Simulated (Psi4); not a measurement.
# C6H10O2 (methylacetylacetone) at M06-2X/def2-TZVP (density fitting)

What is the vertical ionisation energy of C6H10O2 (methylacetylacetone) at M06-2X/def2-TZVP (density fitting)? 

The calculation is run with Psi4 1.11.

### 1 The system as given

The species is C6H10O2 (18 atoms), meant as a singlet with charge 0. SMILES: `CC(=O)C(C)C(C)=O`. Geometry: relaxed at PBE0-D4/def2-TZVP. This is one conformer, not always the lowest.

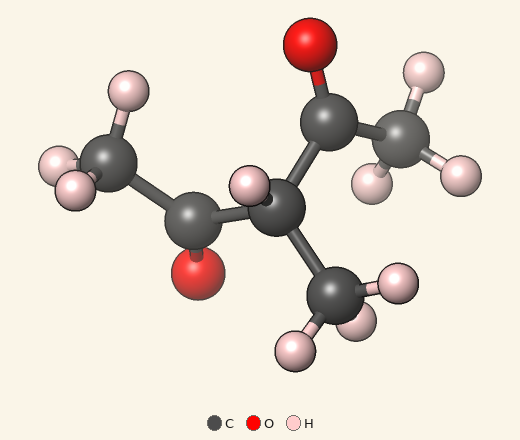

The structure, seen from a chosen angle (carbon dark grey, oxygen red, hydrogen pink).

### 2 The energy at M06-2X/def2-TZVP (density fitting)

Contents of input.in:

```
memory 2200 MB

molecule {
  0 1
  C     -2.064270    -0.548380     0.405820
  C     -0.660470    -0.569390     0.933390
  O     -0.283020    -1.383580     1.738680
  C      0.316680     0.461920     0.363990
  C     -0.301010     1.815310     0.062890
  C      0.897850    -0.188120    -0.894740
  C      2.063670    -1.103420    -0.677690
  O      0.414150     0.017210    -1.979130
  H     -2.057240    -0.510230    -0.686790
  H     -2.599020    -1.428940     0.755840
  H     -2.580110     0.351950     0.750390
  H      1.115010     0.538790     1.105930
  H      0.473010     2.519890    -0.246760
  H     -0.797050     2.226010     0.944540
  H     -1.021600     1.745290    -0.751330
  H      2.276980    -1.669410    -1.582530
  H      1.867290    -1.770710     0.165460
  H      2.939140    -0.504170    -0.407970
  symmetry c1
}

set {
  basis def2-TZVP
  puream true
  e_convergence 1e-09
  d_convergence 1e-08
  scf_type df
  dft_radial_points 99
  dft_spherical_points 590
}

e_tot, wfn = energy("m06-2x", return_wfn=True)
oeprop(wfn, "WIBERG_LOWDIN_INDICES", "DIPOLE", "QUADRUPOLE")
print_variables()
```

Command:

```sh
$ psi4 -i input.in -o input.out -n 1
```

input.out:

```text
[...]
  Running in c1 symmetry.
[...]
  Nuclear repulsion =  383.779186210406749
[...]
  Multiplicity = 1
[...]
  Nalpha       = 31
  Nbeta        = 31
[...]
    Number of basis functions: 308
[...]
   @DF-RKS iter   1:  -384.60861672668159   -2.46908e-01   3.35212e-03 ADIIS/DIIS
[...]
   @DF-RKS iter  14:  -385.08832860729376   -2.41016e-11   2.37007e-09 DIIS
[...]
    Orbital Energies [Eh]
    ---------------------
    Doubly Occupied:
       1A    -19.630973     2A    -19.629695     3A    -10.642401
       4A    -10.641994     5A    -10.562407     6A    -10.545438
       7A    -10.544519     8A    -10.542524     9A     -1.187694
      10A     -1.181370    11A     -0.920541    12A     -0.855948
      13A     -0.834724    14A     -0.756374    15A     -0.653666
      16A     -0.607704    17A     -0.575130    18A     -0.565224
      19A     -0.545401    20A     -0.521191    21A     -0.517106
      22A     -0.505292    23A     -0.486975    24A     -0.471014
      25A     -0.457687    26A     -0.448123    27A     -0.442475
      28A     -0.431152    29A     -0.427006    30A     -0.343435
      31A     -0.323698
[...]
  @DF-RKS Final Energy:  -385.08832860729376
   => Energetics <=
    Nuclear Repulsion Energy =            383.7791862104067491
    One-Electron Energy =               -1282.9304284597933474
    Two-Electron Energy =                 539.7994914601889604
    DFT Exchange-Correlation Energy =     -25.7365778180961264
    Empirical Dispersion Energy =           0.0000000000000000
    VV10 Nonlocal Energy =                  0.0000000000000000
    Total Energy =                       -385.0883286072937040
[...]
 Multipole Moments:
 ------------------------------------------------------------------------------------
     Multipole            Electronic (a.u.)      Nuclear  (a.u.)        Total (a.u.)
 ------------------------------------------------------------------------------------
 L = 1.  Multiply by 2.5417464519 to convert [e a0] to [Debye]
 Dipole X            :          0.8218539           -0.7489487            0.0729052
 Dipole Y            :         -2.6433727            3.2023492            0.5589766
 Dipole Z            :          0.0288190            0.1640394            0.1928584
 Magnitude           :                                                    0.5957888
 L = 2.  Multiply by 1.3450342976 to convert [e a0^2] to [Debye ang]
 Quadrupole XX       :       -387.6990548          356.2422759          -31.4567789
 Quadrupole XY       :         38.6859048          -39.2411256           -0.5552208
[...]
```

Wall time 4.7 min (1 thread of Intel Xeon 6975P-C (Granite Rapids), shared host); peak memory 1.9 GiB.

### 3 The doublet cation at the same level

Contents of input.dat:

```
memory 2.2 GB

molecule mol {
  1 2
  C
  C 1 1.499809
  O 2 1.205764 1 122.50589
  C 2 1.530568 3 120.23823 1 -177.471
  C 4 1.517849 2 114.50628 3 -146.17747
  C 4 1.531245 5 111.70986 2 119.43984
  C 6 1.498006 4 115.82704 5 150.67557
  O 6 1.205001 7 123.15475 4 -178.53193
  H 1 1.093298 2 110.24328 3 -129.47777
  H 1 1.088052 9 110.66429 2 -121.41852
  H 1 1.09335 10 109.46112 9 117.46089
  H 4 1.092573 5 111.67435 6 121.20975
  H 5 1.091523 4 110.07564 12 55.23562
  H 5 1.091804 13 107.96522 4 121.43684
  H 5 1.089544 13 107.36589 14 117.50006
  H 7 1.088385 6 110.47583 8 -10.08764
  H 7 1.093043 16 111.04093 6 122.55934
  H 7 1.094668 16 109.43739 17 117.56615
  symmetry c1
}

set {
  basis def2-TZVP
  reference uks
  puream true
  e_convergence 1e-09
  d_convergence 1e-08
  scf_type df
  dft_radial_points 99
  dft_spherical_points 590
  maxiter 100
}

energy_value, wavefunction = energy('m06-2x', return_wfn=True)
print_variables()
```

Command:

```sh
$ psi4 -i input.dat -o output.dat -n 1
```

output.dat:

```text
[...]
  Running in c1 symmetry.
[...]
  Nuclear repulsion =  383.779181493293436
[...]
  Multiplicity = 2
[...]
  Nalpha       = 31
  Nbeta        = 30
[...]
    Number of basis functions: 308
[...]
   @DF-UKS iter   1:  -384.38862152417659   -2.69128e-02   2.85374e-03 ADIIS/DIIS
[...]
   @DF-UKS iter  23:  -384.73439288164781    1.62004e-11   8.35284e-09 DIIS
[...]
   @S^2 Observed:                7.733812678E-01
[...]
    Orbital Energies [Eh]
    ---------------------
    Alpha Occupied:
       1A    -19.919205     2A    -19.874022     3A    -10.884272
       4A    -10.859513     5A    -10.797455     6A    -10.748910
       7A    -10.729545     8A    -10.722836     9A     -1.456242
      10A     -1.416231    11A     -1.141383    12A     -1.058229
      13A     -1.031541    14A     -0.954409    15A     -0.877515
      16A     -0.829932    17A     -0.796017    18A     -0.787293
      19A     -0.770209    20A     -0.748921    21A     -0.723170
      22A     -0.709963    23A     -0.678025    24A     -0.665462
      25A     -0.661947    26A     -0.654293    27A     -0.638882
      28A     -0.631068    29A     -0.626644    30A     -0.589746
      31A     -0.560376
[...]
  @DF-UKS Final Energy:  -384.73439288164781
   => Energetics <=
    Nuclear Repulsion Energy =            383.7791814932934358
    One-Electron Energy =               -1269.7990396470340784
    Two-Electron Energy =                 526.8340196008139174
    DFT Exchange-Correlation Energy =     -25.5485543287210142
    Empirical Dispersion Energy =           0.0000000000000000
    VV10 Nonlocal Energy =                  0.0000000000000000
    Total Energy =                       -384.7343928816477501
  UHF NO Occupations:
  HONO-2 :   29  A 1.9989891
  HONO-1 :   30  A 1.9903644
[...]
 Multipole Moments:
 ------------------------------------------------------------------------------------
     Multipole            Electronic (a.u.)      Nuclear  (a.u.)        Total (a.u.)
 ------------------------------------------------------------------------------------
 L = 1.  Multiply by 2.5417464519 to convert [e a0] to [Debye]
 Dipole X            :          1.6822156           -2.2802953           -0.5980798
 Dipole Y            :         -2.3125878            2.2736650           -0.0389228
 Dipole Z            :          0.7597011           -0.6881628            0.0715383
 Magnitude           :                                                    0.6035993
[...]
```

It took 12 min on 1 thread of Intel Xeon 6975P-C (Granite Rapids), shared host; peak memory 1.9 GiB.

### 4 Results

Level: M06-2X/def2-TZVP (density fitting).

| quantity | value |
| --- | --- |
| singlet C6H10O2: total energy | -385.08833 Eh |
| singlet C6H10O2: dipole moment | 1.51 D |
| singlet C6H10O2: HOMO energy | -8.81 eV |
| singlet C6H10O2: LUMO energy | -0.26 eV |
| singlet C6H10O2: HOMO–LUMO gap | 8.55 eV |
| doublet cation: total energy | -384.73439 Eh |
| doublet cation: HOMO energy (highest over α and β) | -13.88 eV |
| doublet cation: LUMO energy (lowest over α and β) | -10.51 eV |
| doublet cation: ⟨S²⟩ | 0.773 |
| vertical ionisation energy (to the doublet cation) | 9.631 eV |

The vertical ionisation energy comes to 9.63 eV (222 kcal/mol). −ε(HOMO) before ionisation, 8.81 eV, is 0.82 eV below this ionisation energy.
